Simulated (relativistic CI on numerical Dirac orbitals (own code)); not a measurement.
# Relativistic CI calculation, with input and output: Pt²⁺

Pt²⁺. Computed at this level: Dirac-Coulomb-Breit CI, KLI orbitals optimised for each configuration, model QED (radiative potential, 1s self-energy scaled to tabulated hydrogen-like ionisation energies), valence Slater integrals scaled by 0.8, one configuration in a parametric crystal field (relativistic CI on numerical Dirac orbitals, in-house).

Key numbers:

```
       quantity                      value
        outcome                  converged
levels computed                         20
       hardware  1 CPU thread, shared host
```

Remarks:

Limits: the configuration is the one typed, which at low charge need not be the free ion's ground configuration.

Input file:
```
atom Pt  Z=78  charge=2  electrons=76
nucleus A=195  rms_radius_fm=5.4270
hamiltonian dirac-coulomb  breit=on  qed=on  c_scale=1
orbitals kli  potential=per-configuration
slater_scale 0.8
correlation none
mixing on
configurations
  [Xe] 4f14 5d8
end
crystal_field Td 10Dq=-11650
```

The program writes its results to a structured record and prints no log; tables and figures of this report are taken from that record.

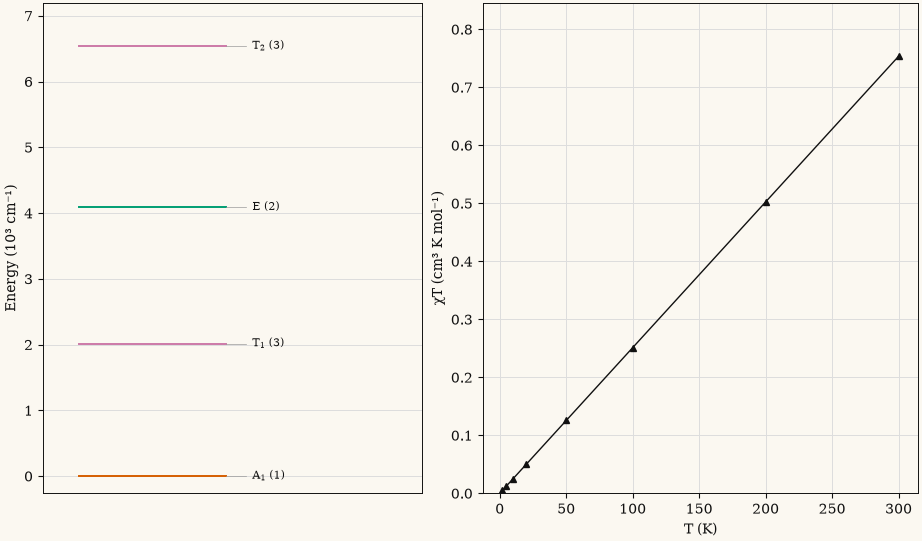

Figure 1. Pt²⁺ (5d⁸) in a field of Td symmetry with 10Dq = −11,650 cm⁻¹. Labels give the double-group representation and, in brackets, the degeneracy; the lowest 4 of 20 levels are drawn. One open-shell configuration in a parametric field without covalency; powder susceptibility by Van Vleck's formula. The ground level is A₁, a singlet, with total spin S = 0.98 (from expectation values). The next level lies at 2,010 cm⁻¹ (T₁). The field lowers the ground state by 7,650 cm⁻¹ against the free ion. χT is 0.00502 cm³ K mol⁻¹ at 2 K, 0.126 at 50 K and 0.754 at 300 K, an effective moment of 2.46 μB at room temperature.
